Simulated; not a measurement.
**Molecular dynamics, with input and output: C₂H₁₁NOSi₂ (part 1 of 2)**

The run: molecular dynamics of C₂H₁₁NOSi₂. Method and program: RKS PBE0/STO-3G.

It belongs to a series of runs on one base structure; here: dynamics from the last frame of an earlier run.

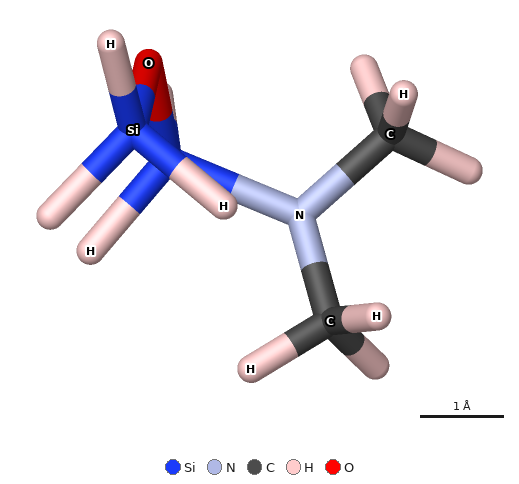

**Figure 1.** The starting structure (stick view, seen at a tilt). Bond lengths as drawn: C–H 1.06 to 1.12 Å, C–N 1.45 to 1.46 Å, H–Si 1.41 to 1.47 Å, N–Si 1.73 Å and O–Si 1.71 to 1.72 Å.

### The input
```yaml
crystal:
  periodic: [false, false, false]
  atoms:
    - { symbol: Si, position_ang: [0.048557, -0.19118, -0.139749] }
    - { symbol: "N", position_ang: [-0.05174, -0.257838, 1.584515] }
    - { symbol: C, position_ang: [-1.123953, -0.849833, 2.352618] }
    - { symbol: H, position_ang: [-1.795705, -1.410713, 1.647956] }
    - { symbol: H, position_ang: [-0.711371, -1.549388, 3.028161] }
    - { symbol: H, position_ang: [-1.734157, -0.111074, 2.903578] }
    - { symbol: C, position_ang: [0.753344, 0.726846, 2.303986] }
    - { symbol: H, position_ang: [1.026789, 0.394834, 3.329099] }
    - { symbol: H, position_ang: [1.68007, 0.862086, 1.73053] }
    - { symbol: H, position_ang: [0.270051, 1.706031, 2.326758] }
    - { symbol: H, position_ang: [1.458747, -0.33339, -0.527829] }
    - { symbol: O, position_ang: [-0.352354, 1.369542, -0.707468] }
    - { symbol: Si, position_ang: [-2.057657, 1.574594, -0.58339] }
    - { symbol: H, position_ang: [-2.536857, 1.292008, 0.750973] }
    - { symbol: H, position_ang: [-2.27692, 2.847166, -1.151369] }
    - { symbol: H, position_ang: [-2.757707, 0.477301, -1.199095] }
    - { symbol: H, position_ang: [-0.77966, -1.249064, -0.671239] }
basis:
  gaussian: { orbitals: STO-3G }
hamiltonian:
  xc: pbe0
md:
  timestep: 0.25
  n_steps: 100
  ensemble: nve
  temperature: 1000.0
  initial_velocities: maxwell_boltzmann
  seed: 229326
  masses: [{ species: H, mass: 2.014 }]
```

Launched with:
```bash
dft run input.yaml --threads 1 --pin off --max-ram 2048MiB --backend cpu --events-out ev --progress --plain --runs-dir out
```

### The program's output
```
Engine: dft, aarch64-unknown-linux-gnu
Functional definition: PBE0
  parameter a = 0.25
  parameter kappa = 0.804
  parameter beta = 0.06672455060314922
  exchange = (1 - a)*pbe_x(kappa = kappa, mu = beta*pi^2/3) + a*exact_x
  correlation = pbe_c(beta = beta)
703 factors; integrals over basis functions are off by at most 1.3e-5 eV
mean field evaluation 1: about -21274.3842 eV, gradient 3.2e1 eV
mean field evaluation 2: about -21273.2355 eV, gradient 4.0e1 eV
mean field evaluation 4: about -21277.6475 eV, gradient 1.6e0 eV
mean field evaluation 8: about -21277.6180 eV, gradient 2.4e-2 eV
mean field -21277.61803638 eV, -781.9380403494 hartree, gradient 3.1e-5 eV, S^2 0.000000; 0 other end points of the search recorded, 0 dependent functions left out
the calculation of the forces begins
reference -21277.61805727 eV, -781.9380411172 hartree; 33, 33 occupied and 16, 16 virtual orbitals, 703 factors
md step     0: t =     0.00 fs  T =  1000.0 K  F+E_penalty+E_count = -21277.61803638 eV  E_kin = 1.938900 eV  conserved = -21275.67913639 eV  (22 SCF iters)
these checks for a lower state are left out or cut short: starts, cluster_reference, orbital_swaps, neighbouring_geometries, increment
703 factors; integrals over basis functions are off by at most 1.3e-5 eV
mean field evaluation 16: about -21277.6441 eV, gradient 1.3e-3 eV
mean field -21277.60683605 eV, -781.9376287449 hartree, gradient 1.5e-5 eV, S^2 0.000000; 0 other end points of the search recorded, 0 dependent functions left out
the calculation of the forces begins
reference -21277.60685694 eV, -781.9376295124 hartree; 33, 33 occupied and 16, 16 virtual orbitals, 703 factors
md step     1: t =     0.25 fs  T =   994.2 K  F+E_penalty+E_count = -21277.60683605 eV  E_kin = 1.927736 eV  conserved = -21275.67910042 eV  (26 SCF iters)
[... from here on the SCF iterations and repeated set-up lines of each step are left out, up to the last step ...]
md step     2: t =     0.50 fs  T =   984.2 K  F+E_penalty+E_count = -21277.58723504 eV  E_kin = 1.908184 eV  conserved = -21275.67905150 eV  (26 SCF iters)
md step     3: t =     0.75 fs  T =   970.2 K  F+E_penalty+E_count = -21277.56003101 eV  E_kin = 1.881039 eV  conserved = -21275.67899152 eV  (26 SCF iters)
md step     4: t =     1.00 fs  T =   952.7 K  F+E_penalty+E_count = -21277.52620035 eV  E_kin = 1.847279 eV  conserved = -21275.67892179 eV  (26 SCF iters)
md step     5: t =     1.25 fs  T =   932.5 K  F+E_penalty+E_count = -21277.48687128 eV  E_kin = 1.808026 eV  conserved = -21275.67884493 eV  (26 SCF iters)
md step     6: t =     1.50 fs  T =   910.1 K  F+E_penalty+E_count = -21277.44328819 eV  E_kin = 1.764526 eV  conserved = -21275.67876254 eV  (20 SCF iters)
md step     7: t =     1.75 fs  T =   886.1 K  F+E_penalty+E_count = -21277.39677479 eV  E_kin = 1.718097 eV  conserved = -21275.67867796 eV  (20 SCF iters)
md step     8: t =     2.00 fs  T =   861.4 K  F+E_penalty+E_count = -21277.34868523 eV  E_kin = 1.670091 eV  conserved = -21275.67859445 eV  (20 SCF iters)
md step     9: t =     2.25 fs  T =   836.5 K  F+E_penalty+E_count = -21277.30035101 eV  E_kin = 1.621835 eV  conserved = -21275.67851561 eV  (20 SCF iters)
md step    10: t =     2.50 fs  T =   812.1 K  F+E_penalty+E_count = -21277.25302345 eV  E_kin = 1.574578 eV  conserved = -21275.67844534 eV  (20 SCF iters)
md step    11: t =     2.75 fs  T =   788.8 K  F+E_penalty+E_count = -21277.20781583 eV  E_kin = 1.529429 eV  conserved = -21275.67838686 eV  (20 SCF iters)
md step    12: t =     3.00 fs  T =   767.1 K  F+E_penalty+E_count = -21277.16565219 eV  E_kin = 1.487309 eV  conserved = -21275.67834284 eV  (20 SCF iters)
md step    13: t =     3.25 fs  T =   747.3 K  F+E_penalty+E_count = -21277.12722691 eV  E_kin = 1.448912 eV  conserved = -21275.67831483 eV  (20 SCF iters)
md step    14: t =     3.50 fs  T =   729.6 K  F+E_penalty+E_count = -21277.09298053 eV  E_kin = 1.414677 eV  conserved = -21275.67830347 eV  (20 SCF iters)
md step    15: t =     3.75 fs  T =   714.2 K  F+E_penalty+E_count = -21277.06309286 eV  E_kin = 1.384785 eV  conserved = -21275.67830742 eV  (20 SCF iters)
md step    16: t =     4.00 fs  T =   701.0 K  F+E_penalty+E_count = -21277.03749784 eV  E_kin = 1.359173 eV  conserved = -21275.67832499 eV  (20 SCF iters)
md step    17: t =     4.25 fs  T =   689.9 K  F+E_penalty+E_count = -21277.01591295 eV  E_kin = 1.337560 eV  conserved = -21275.67835284 eV  (20 SCF iters)
md step    18: t =     4.50 fs  T =   680.5 K  F+E_penalty+E_count = -21276.99788611 eV  E_kin = 1.319498 eV  conserved = -21275.67838836 eV  (20 SCF iters)
md step    19: t =     4.75 fs  T =   672.8 K  F+E_penalty+E_count = -21276.98284736 eV  E_kin = 1.304420 eV  conserved = -21275.67842765 eV  (20 SCF iters)
md step    20: t =     5.00 fs  T =   666.2 K  F+E_penalty+E_count = -21276.97016783 eV  E_kin = 1.291701 eV  conserved = -21275.67846666 eV  (23 SCF iters)
md step    21: t =     5.25 fs  T =   660.5 K  F+E_penalty+E_count = -21276.95921783 eV  E_kin = 1.280715 eV  conserved = -21275.67850278 eV  (20 SCF iters)
md step    22: t =     5.50 fs  T =   655.5 K  F+E_penalty+E_count = -21276.94941637 eV  E_kin = 1.270884 eV  conserved = -21275.67853279 eV  (20 SCF iters)
md step    23: t =     5.75 fs  T =   650.7 K  F+E_penalty+E_count = -21276.94027605 eV  E_kin = 1.261721 eV  conserved = -21275.67855483 eV  (20 SCF iters)
md step    24: t =     6.00 fs  T =   646.2 K  F+E_penalty+E_count = -21276.93143501 eV  E_kin = 1.252867 eV  conserved = -21275.67856765 eV  (20 SCF iters)
md step    25: t =     6.25 fs  T =   641.7 K  F+E_penalty+E_count = -21276.92267790 eV  E_kin = 1.244107 eV  conserved = -21275.67857059 eV  (20 SCF iters)
md step    26: t =     6.50 fs  T =   637.2 K  F+E_penalty+E_count = -21276.91394602 eV  E_kin = 1.235382 eV  conserved = -21275.67856427 eV  (20 SCF iters)
md step    27: t =     6.75 fs  T =   632.7 K  F+E_penalty+E_count = -21276.90533297 eV  E_kin = 1.226785 eV  conserved = -21275.67854812 eV  (20 SCF iters)
md step    28: t =     7.00 fs  T =   628.5 K  F+E_penalty+E_count = -21276.89707724 eV  E_kin = 1.218552 eV  conserved = -21275.67852532 eV  (19 SCF iters)
md step    29: t =     7.25 fs  T =   624.6 K  F+E_penalty+E_count = -21276.88953437 eV  E_kin = 1.211038 eV  conserved = -21275.67849644 eV  (19 SCF iters)
md step    30: t =     7.50 fs  T =   621.3 K  F+E_penalty+E_count = -21276.88315253 eV  E_kin = 1.204688 eV  conserved = -21275.67846404 eV  (20 SCF iters)
md step    31: t =     7.75 fs  T =   618.9 K  F+E_penalty+E_count = -21276.87843562 eV  E_kin = 1.200005 eV  conserved = -21275.67843081 eV  (20 SCF iters)
md step    32: t =     8.00 fs  T =   617.6 K  F+E_penalty+E_count = -21276.87590425 eV  E_kin = 1.197505 eV  conserved = -21275.67839902 eV  (20 SCF iters)
md step    33: t =     8.25 fs  T =   617.7 K  F+E_penalty+E_count = -21276.87605653 eV  E_kin = 1.197685 eV  conserved = -21275.67837145 eV  (20 SCF iters)
md step    34: t =     8.50 fs  T =   619.4 K  F+E_penalty+E_count = -21276.87932732 eV  E_kin = 1.200978 eV  conserved = -21275.67834966 eV  (20 SCF iters)
md step    35: t =     8.75 fs  T =   622.9 K  F+E_penalty+E_count = -21276.88605410 eV  E_kin = 1.207718 eV  conserved = -21275.67833570 eV  (20 SCF iters)
md step    36: t =     9.00 fs  T =   628.3 K  F+E_penalty+E_count = -21276.89644651 eV  E_kin = 1.218115 eV  conserved = -21275.67833163 eV  (20 SCF iters)
md step    37: t =     9.25 fs  T =   635.5 K  F+E_penalty+E_count = -21276.91056249 eV  E_kin = 1.232225 eV  conserved = -21275.67833788 eV  (20 SCF iters)
md step    38: t =     9.50 fs  T =   644.7 K  F+E_penalty+E_count = -21276.92829675 eV  E_kin = 1.249942 eV  conserved = -21275.67835450 eV  (20 SCF iters)
md step    39: t =     9.75 fs  T =   655.5 K  F+E_penalty+E_count = -21276.94937823 eV  E_kin = 1.270997 eV  conserved = -21275.67838100 eV  (20 SCF iters)
md step    40: t =    10.00 fs  T =   667.9 K  F+E_penalty+E_count = -21276.97337903 eV  E_kin = 1.294962 eV  conserved = -21275.67841658 eV  (19 SCF iters)
md step    41: t =    10.25 fs  T =   681.5 K  F+E_penalty+E_count = -21276.99973139 eV  E_kin = 1.321273 eV  conserved = -21275.67845833 eV  (19 SCF iters)
md step    42: t =    10.50 fs  T =   695.9 K  F+E_penalty+E_count = -21277.02775926 eV  E_kin = 1.349254 eV  conserved = -21275.67850490 eV  (19 SCF iters)
md step    43: t =    10.75 fs  T =   710.8 K  F+E_penalty+E_count = -21277.05670983 eV  E_kin = 1.378156 eV  conserved = -21275.67855372 eV  (19 SCF iters)
md step    44: t =    11.00 fs  T =   725.8 K  F+E_penalty+E_count = -21277.08579288 eV  E_kin = 1.407190 eV  conserved = -21275.67860242 eV  (23 SCF iters)
md step    45: t =    11.25 fs  T =   740.4 K  F+E_penalty+E_count = -21277.11421849 eV  E_kin = 1.435570 eV  conserved = -21275.67864882 eV  (19 SCF iters)
md step    46: t =    11.50 fs  T =   754.3 K  F+E_penalty+E_count = -21277.14123207 eV  E_kin = 1.462541 eV  conserved = -21275.67869121 eV  (19 SCF iters)
md step    47: t =    11.75 fs  T =   767.1 K  F+E_penalty+E_count = -21277.16614290 eV  E_kin = 1.487415 eV  conserved = -21275.67872817 eV  (19 SCF iters)
md step    48: t =    12.00 fs  T =   778.6 K  F+E_penalty+E_count = -21277.18834623 eV  E_kin = 1.509587 eV  conserved = -21275.67875918 eV  (19 SCF iters)
md step    49: t =    12.25 fs  T =   788.4 K  F+E_penalty+E_count = -21277.20733582 eV  E_kin = 1.528552 eV  conserved = -21275.67878351 eV  (19 SCF iters)
md step    50: t =    12.50 fs  T =   796.3 K  F+E_penalty+E_count = -21277.22271172 eV  E_kin = 1.543911 eV  conserved = -21275.67880084 eV  (19 SCF iters)
md step    51: t =    12.75 fs  T =   802.2 K  F+E_penalty+E_count = -21277.23418372 eV  E_kin = 1.555371 eV  conserved = -21275.67881226 eV  (19 SCF iters)
md step    52: t =    13.00 fs  T =   806.0 K  F+E_penalty+E_count = -21277.24156832 eV  E_kin = 1.562751 eV  conserved = -21275.67881720 eV  (20 SCF iters)
md step    53: t =    13.25 fs  T =   807.7 K  F+E_penalty+E_count = -21277.24479099 eV  E_kin = 1.565975 eV  conserved = -21275.67881567 eV  (20 SCF iters)
md step    54: t =    13.50 fs  T =   807.2 K  F+E_penalty+E_count = -21277.24388624 eV  E_kin = 1.565079 eV  conserved = -21275.67880748 eV  (20 SCF iters)
md step    55: t =    13.75 fs  T =   804.7 K  F+E_penalty+E_count = -21277.23899993 eV  E_kin = 1.560208 eV  conserved = -21275.67879241 eV  (21 SCF iters)
md step    56: t =    14.00 fs  T =   800.3 K  F+E_penalty+E_count = -21277.23039125 eV  E_kin = 1.551621 eV  conserved = -21275.67877017 eV  (20 SCF iters)
md step    57: t =    14.25 fs  T =   794.1 K  F+E_penalty+E_count = -21277.21843314 eV  E_kin = 1.539692 eV  conserved = -21275.67874136 eV  (20 SCF iters)
md step    58: t =    14.50 fs  T =   786.5 K  F+E_penalty+E_count = -21277.20360589 eV  E_kin = 1.524899 eV  conserved = -21275.67870697 eV  (21 SCF iters)
md step    59: t =    14.75 fs  T =   777.7 K  F+E_penalty+E_count = -21277.18648192 eV  E_kin = 1.507815 eV  conserved = -21275.67866732 eV  (20 SCF iters)
md step    60: t =    15.00 fs  T =   768.0 K  F+E_penalty+E_count = -21277.16770511 eV  E_kin = 1.489080 eV  conserved = -21275.67862559 eV  (20 SCF iters)
md step    61: t =    15.25 fs  T =   757.8 K  F+E_penalty+E_count = -21277.14795272 eV  E_kin = 1.469369 eV  conserved = -21275.67858412 eV  (20 SCF iters)
md step    62: t =    15.50 fs  T =   747.5 K  F+E_penalty+E_count = -21277.12789460 eV  E_kin = 1.449348 eV  conserved = -21275.67854638 eV  (20 SCF iters)
md step    63: t =    15.75 fs  T =   737.3 K  F+E_penalty+E_count = -21277.10814299 eV  E_kin = 1.429629 eV  conserved = -21275.67851419 eV  (20 SCF iters)
md step    64: t =    16.00 fs  T =   727.6 K  F+E_penalty+E_count = -21277.08920965 eV  E_kin = 1.410718 eV  conserved = -21275.67849120 eV  (20 SCF iters)
md step    65: t =    16.25 fs  T =   718.4 K  F+E_penalty+E_count = -21277.07146283 eV  E_kin = 1.392984 eV  conserved = -21275.67847874 eV  (20 SCF iters)
md step    66: t =    16.50 fs  T =   710.0 K  F+E_penalty+E_count = -21277.05510324 eV  E_kin = 1.376626 eV  conserved = -21275.67847738 eV  (20 SCF iters)
md step    67: t =    16.75 fs  T =   702.3 K  F+E_penalty+E_count = -21277.04015567 eV  E_kin = 1.361669 eV  conserved = -21275.67848627 eV  (20 SCF iters)
md step    68: t =    17.00 fs  T =   695.2 K  F+E_penalty+E_count = -21277.02648135 eV  E_kin = 1.347978 eV  conserved = -21275.67850321 eV  (23 SCF iters)
md step    69: t =    17.25 fs  T =   688.7 K  F+E_penalty+E_count = -21277.01381036 eV  E_kin = 1.335285 eV  conserved = -21275.67852559 eV  (21 SCF iters)
md step    70: t =    17.50 fs  T =   682.5 K  F+E_penalty+E_count = -21277.00178738 eV  E_kin = 1.323238 eV  conserved = -21275.67854931 eV  (21 SCF iters)
md step    71: t =    17.75 fs  T =   676.4 K  F+E_penalty+E_count = -21276.99003080 eV  E_kin = 1.311459 eV  conserved = -21275.67857132 eV  (21 SCF iters)
md step    72: t =    18.00 fs  T =   670.3 K  F+E_penalty+E_count = -21276.97818928 eV  E_kin = 1.299602 eV  conserved = -21275.67858741 eV  (22 SCF iters)
md step    73: t =    18.25 fs  T =   664.0 K  F+E_penalty+E_count = -21276.96599884 eV  E_kin = 1.287404 eV  conserved = -21275.67859495 eV  (21 SCF iters)
md step    74: t =    18.50 fs  T =   657.5 K  F+E_penalty+E_count = -21276.95332560 eV  E_kin = 1.274733 eV  conserved = -21275.67859228 eV  (22 SCF iters)
md step    75: t =    18.75 fs  T =   650.7 K  F+E_penalty+E_count = -21276.94019428 eV  E_kin = 1.261615 eV  conserved = -21275.67857896 eV  (21 SCF iters)
md step    76: t =    19.00 fs  T =   643.8 K  F+E_penalty+E_count = -21276.92679815 eV  E_kin = 1.248243 eV  conserved = -21275.67855519 eV  (21 SCF iters)
md step    77: t =    19.25 fs  T =   636.9 K  F+E_penalty+E_count = -21276.91349261 eV  E_kin = 1.234970 eV  conserved = -21275.67852259 eV  (21 SCF iters)
md step    78: t =    19.50 fs  T =   630.4 K  F+E_penalty+E_count = -21276.90077108 eV  E_kin = 1.222287 eV  conserved = -21275.67848361 eV  (21 SCF iters)
md step    79: t =    19.75 fs  T =   624.5 K  F+E_penalty+E_count = -21276.88922830 eV  E_kin = 1.210787 eV  conserved = -21275.67844147 eV  (20 SCF iters)
md step    80: t =    20.00 fs  T =   619.5 K  F+E_penalty+E_count = -21276.87951356 eV  E_kin = 1.201114 eV  conserved = -21275.67839930 eV  (20 SCF iters)
md step    81: t =    20.25 fs  T =   615.8 K  F+E_penalty+E_count = -21276.87228061 eV  E_kin = 1.193920 eV  conserved = -21275.67836040 eV  (20 SCF iters)
md step    82: t =    20.50 fs  T =   613.7 K  F+E_penalty+E_count = -21276.86813585 eV  E_kin = 1.189809 eV  conserved = -21275.67832695 eV  (20 SCF iters)
md step    83: t =    20.75 fs  T =   613.4 K  F+E_penalty+E_count = -21276.86759504 eV  E_kin = 1.189292 eV  conserved = -21275.67830279 eV  (20 SCF iters)
md step    84: t =    21.00 fs  T =   615.2 K  F+E_penalty+E_count = -21276.87104065 eV  E_kin = 1.192752 eV  conserved = -21275.67828899 eV  (20 SCF iters)
md step    85: t =    21.25 fs  T =   619.1 K  F+E_penalty+E_count = -21276.87869711 eV  E_kin = 1.200410 eV  conserved = -21275.67828672 eV  (20 SCF iters)
md step    86: t =    21.50 fs  T =   625.3 K  F+E_penalty+E_count = -21276.89061372 eV  E_kin = 1.212318 eV  conserved = -21275.67829596 eV  (20 SCF iters)
md step    87: t =    21.75 fs  T =   633.5 K  F+E_penalty+E_count = -21276.90666195 eV  E_kin = 1.228345 eV  conserved = -21275.67831663 eV  (20 SCF iters)
md step    88: t =    22.00 fs  T =   643.8 K  F+E_penalty+E_count = -21276.92654057 eV  E_kin = 1.248194 eV  conserved = -21275.67834669 eV  (20 SCF iters)
md step    89: t =    22.25 fs  T =   655.7 K  F+E_penalty+E_count = -21276.94979446 eV  E_kin = 1.271410 eV  conserved = -21275.67838493 eV  (20 SCF iters)
md step    90: t =    22.50 fs  T =   669.1 K  F+E_penalty+E_count = -21276.97583587 eV  E_kin = 1.297406 eV  conserved = -21275.67842968 eV  (20 SCF iters)
md step    91: t =    22.75 fs  T =   683.6 K  F+E_penalty+E_count = -21277.00397179 eV  E_kin = 1.325492 eV  conserved = -21275.67847936 eV  (23 SCF iters)
md step    92: t =    23.00 fs  T =   698.8 K  F+E_penalty+E_count = -21277.03343207 eV  E_kin = 1.354900 eV  conserved = -21275.67853180 eV  (20 SCF iters)
md step    93: t =    23.25 fs  T =   714.2 K  F+E_penalty+E_count = -21277.06340005 eV  E_kin = 1.384814 eV  conserved = -21275.67858567 eV  (20 SCF iters)
md step    94: t =    23.50 fs  T =   729.5 K  F+E_penalty+E_count = -21277.09303928 eV  E_kin = 1.414401 eV  conserved = -21275.67863832 eV  (20 SCF iters)
md step    95: t =    23.75 fs  T =   744.2 K  F+E_penalty+E_count = -21277.12152370 eV  E_kin = 1.442835 eV  conserved = -21275.67868869 eV  (20 SCF iters)
md step    96: t =    24.00 fs  T =   757.8 K  F+E_penalty+E_count = -21277.14806106 eV  E_kin = 1.469326 eV  conserved = -21275.67873507 eV  (20 SCF iters)
md step    97: t =    24.25 fs  T =   770.1 K  F+E_penalty+E_count = -21277.17191761 eV  E_kin = 1.493141 eV  conserved = -21275.67877669 eV  (20 SCF iters)
md step    98: t =    24.50 fs  T =   780.7 K  F+E_penalty+E_count = -21277.19243627 eV  E_kin = 1.513624 eV  conserved = -21275.67881179 eV  (20 SCF iters)
md step    99: t =    24.75 fs  T =   789.2 K  F+E_penalty+E_count = -21277.20905616 eV  E_kin = 1.530215 eV  conserved = -21275.67884106 eV  (20 SCF iters)
these checks for a lower state are left out or cut short: starts, cluster_reference, orbital_swaps, neighbouring_geometries, increment
704 factors; integrals over basis functions are off by at most 3.8e-5 eV
mean field -21277.22131955 eV, -781.9234612748 hartree, gradient 1.7e-5 eV, S^2 0.000000; 0 other end points of the search recorded, 0 dependent functions left out
the calculation of the forces begins
reference -21277.22133985 eV, -781.9234620208 hartree; 33, 33 occupied and 16, 16 virtual orbitals, 704 factors
704 factors; integrals over basis functions are off by at most 3.8e-5 eV
mean field -21277.22131955 eV, -781.9234612748 hartree, gradient 1.7e-5 eV, S^2 0.000000; 1 other end points of the search recorded, 0 dependent functions left out
the calculation of the forces begins
reference -21277.22133985 eV, -781.9234620208 hartree; 33, 33 occupied and 16, 16 virtual orbitals, 704 factors
md step   100: t =    25.00 fs  T =   795.5 K  F+E_penalty+E_count = -21277.22131955 eV  E_kin = 1.542457 eV  conserved = -21275.67886287 eV  (24 SCF iters)
```

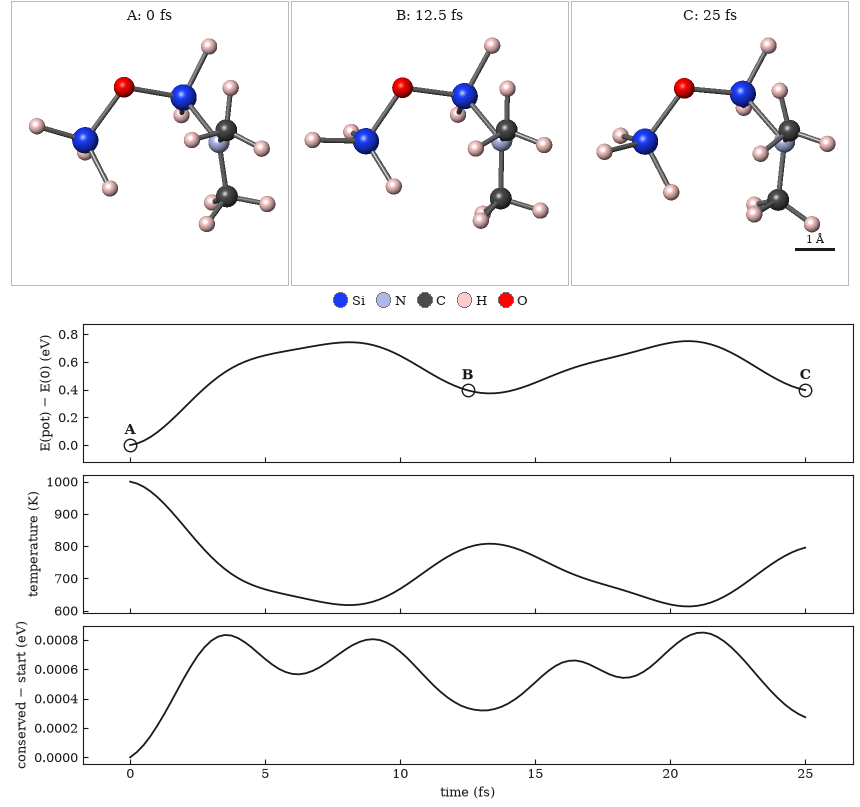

**Figure 2.** Frames of the molecular dynamics (ball-and-stick, seen at a tilt) above the curves, on which the letters mark them. The trajectory kept here has 101 frames over 25 fs. The temperature starts at 1000 K, ranges from 613 to 1000 K and averages 709 K over the second half. The potential energy ends 0.397 eV above its first value. The conserved quantity stays within 0.00085 eV. After an unweighted best fit of the last frame on the first, the root-mean-square displacement is 0.38 Å, and H15 has moved furthest (0.77 Å).

Timing: the PBE0/STO-3G dynamics run behind this (17 atoms in its input) took 6.4 min (wall time) on one thread of Arm Neoverse V2, with a peak memory of 0.13 GiB. The host was shared with other jobs. The program was a development build.
